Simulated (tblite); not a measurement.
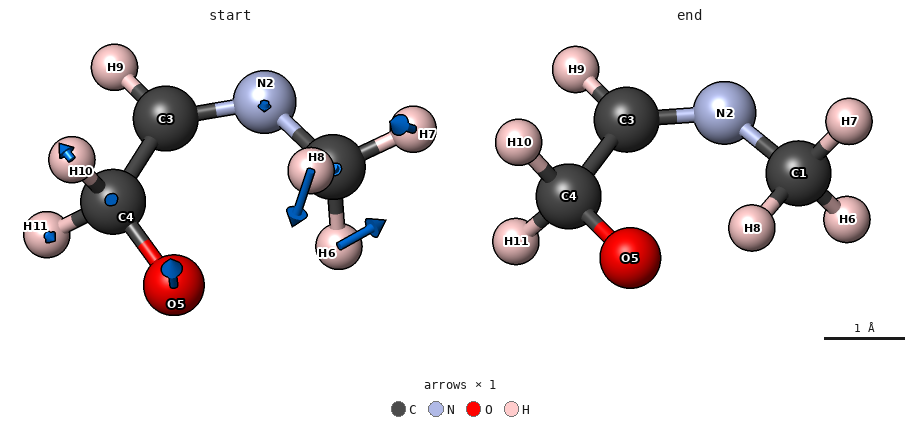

The structure of C3H6NO (multiplicity 2) before (left) and after (right) a relaxation, at one scale. The blue arrows give the displacements, at their true length.

A ball-and-stick model, seen from a free direction.

Method: GFN2-xTB geometry optimisation, gas phase (tblite). 

What changed between the two?

H8 moves most after the best rigid fit: 0.93 Å. Largest moves by element: H 0.93 Å, O 0.61 Å, C 0.19 Å, N 0.16 Å. Near-neighbour distances that change, for instance: C3–C4 1.469 → 1.544 Å, C1–H8 1.082 → 1.132 Å, C4–O5 1.357 → 1.318 Å, C1–H6 1.127 → 1.089 Å. Bond angles that change, for instance: N2–C1–H8 114.3° → 107.0°, C1–N2–C3 118.2° → 125.1°, O5–C4–H11 107.0° → 113.1°. Among other motions, groups turn about C1–N2 by about 50°. The energy falls by 13.8 kcal/mol in 76 geometry steps.

The GFN2-xTB geometry optimisation behind this (11 atoms in its input) needed 0.28 s (wall time) on one thread of Arm Neoverse V1, with a peak memory of 0.17 GiB. The host was shared, so the time is rough.
